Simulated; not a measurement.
**Molecular dynamics of C$_{2}$H$_{7}$GaO$_{2}$**

C$_{2}$H$_{7}$GaO$_{2}$, SMILES C[CH2][Ga]([OH])[OH], set up with RKS PBE, rpa/def2-SVP.

The geometry comes from this level: PBE0-D4/def2-TZVP.

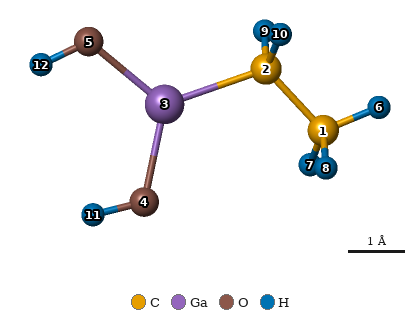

*The input geometry (ball-and-stick view, seen at a tilt; atoms are numbered from 1 in the order of the input). Sticks mark near contacts.*

## What the run reported

| quantity | value |
| --- | --- |
| outcome | refused by the program |
| hardware | 4 threads of Arm Neoverse V2, 23 GiB of memory available, shared host |

The program refused the input: “forces are implemented only for Hartree–Fock and Kohn–Sham states of molecules, for MP2, coupled cluster and FCI on these and for active spaces without a correction or with SC-NEVPT2: ask for no forces”

## The input
```yaml
crystal:
  periodic: [false, false, false]
  atoms:
    - {symbol: C, position_ang: [-0.316254, 0.142361, 1.823613]}
    - {symbol: C, position_ang: [0.626482, 0.546408, 0.695757]}
    - {symbol: Ga, position_ang: [0.123668, -0.137642, -1.062183]}
    - {symbol: O, position_ang: [-1.336617, -1.159160, -1.260721]}
    - {symbol: O, position_ang: [1.088524, 0.222178, -2.528687]}
    - {symbol: H, position_ang: [0.016011, 0.552812, 2.781516]}
    - {symbol: H, position_ang: [-0.375417, -0.942616, 1.932985]}
    - {symbol: H, position_ang: [-1.333708, 0.498226, 1.648087]}
    - {symbol: H, position_ang: [1.647336, 0.204222, 0.892220]}
    - {symbol: H, position_ang: [0.694668, 1.635188, 0.608263]}
    - {symbol: H, position_ang: [-1.513685, -1.455023, -2.155201]}
    - {symbol: H, position_ang: [0.755993, -0.162153, -3.341647]}
basis:
  gaussian: {orbitals: def2-SVP}
hamiltonian: {xc: {name: PBE}}
correlation: {method: rpa}
md: {timestep: 1 fs, n_steps: 30, ensemble: nvt_langevin, temperature: 500, initial_velocities: maxwell_boltzmann, friction: 0.01, seed: 232}
```

Launch command:
```bash
dft run in.yaml --threads 4 --pin off --events-out ev --progress --plain --max-ram 10444MiB
```

## Log
```
Error: forces are implemented only for Hartree–Fock and Kohn–Sham states of molecules, for MP2, coupled cluster and FCI on these and for active spaces without a correction or with SC-NEVPT2: ask for no forces
```

The run behind this (12 atoms in its input) lasted 0.05 s of wall time on 4 threads of Arm Neoverse V2. The machine was shared, so the time is rough. The program was a development build.
